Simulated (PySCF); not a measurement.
## Electronic structure of C2H10O2SSi2 (SMILES [SiH3]O[SiH2]OCCS) in real space

Input file:

```
{"job": {"kind": "nmr", "xc": "PBE0", "basis": "pcSseg-1"}, "charge": 0, "multiplicity": 1}
Si     2.532435     0.306339    -0.868682
O      1.800098     0.768497     0.498438
Si     0.593351     1.009263     1.550941
O     -0.761710     0.264616     1.062349
C     -0.918040    -0.946679     0.383398
C     -1.743605    -0.729184    -0.875723
S     -3.436063    -0.184860    -0.467862
H      1.561274     0.332828    -1.965567
H      3.612040     1.266445    -1.064688
H      3.002482    -1.060501    -0.639928
H      0.187899     2.402243     1.525153
H      1.100952     0.463169     2.803271
H      0.057577    -1.359773     0.098445
H     -1.424125    -1.657622     1.047814
H     -1.847355    -1.656266    -1.436593
H     -1.281238     0.032766    -1.503958
H     -3.042971     0.760750     0.379970
```

Run with:

```sh
OMP_NUM_THREADS=1 python probes_run.py task.json out
```

Geometry: GFN2-xTB.

Level of theory: PBE0/pcSseg-1, SCF density, gas phase, non-relativistic (PySCF).

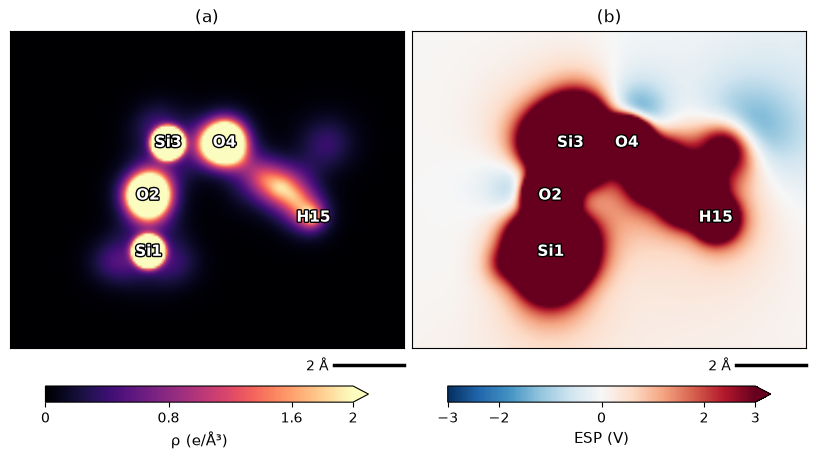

Figure 1. (a) total electron density; (b) electrostatic potential on the plane of atoms O2, Si3 and O4.

What do the fields say about this system?

The section cuts through Si, O and H sites.
Si–O (1.62 Å): ρ at the midpoint is about 1.1 e/Å³.
In this plane, outside the dense part of the molecule, the potential is most negative (−1.3 V) near S7, which lies off the plane.

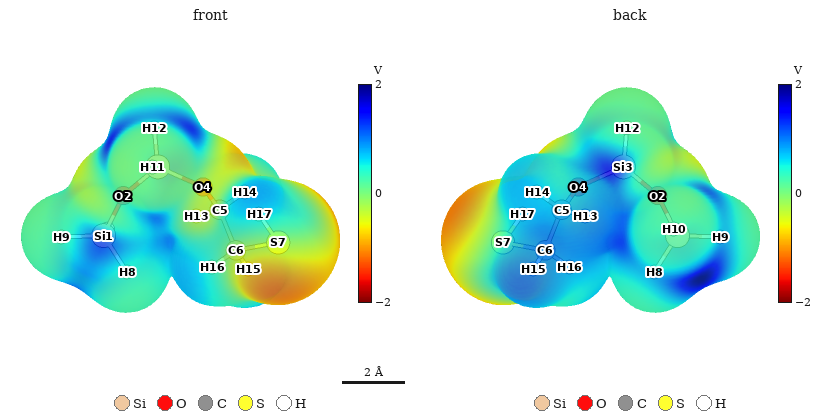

Figure 2. The molecular electrostatic potential painted on the density surface at 0.002 e/bohr³, seen from the front and from behind; red is negative and blue positive.

Which sites attract a positive test charge, and which a negative one?

A positive charge is drawn to the negative regions and a negative charge to the positive ones. The most negative region (about −1.2 V, or −28 kcal/mol for a unit charge) lies over S7, the most positive (about +1.8 V, or +42 kcal/mol for a unit charge) over Si1.

Cost: the PBE0/pcSseg-1 NMR shielding run behind this (17 atoms in its input) needed 71 s on one thread of Arm Neoverse N1, with a peak memory of 0.85 GiB. The host was shared with other jobs.
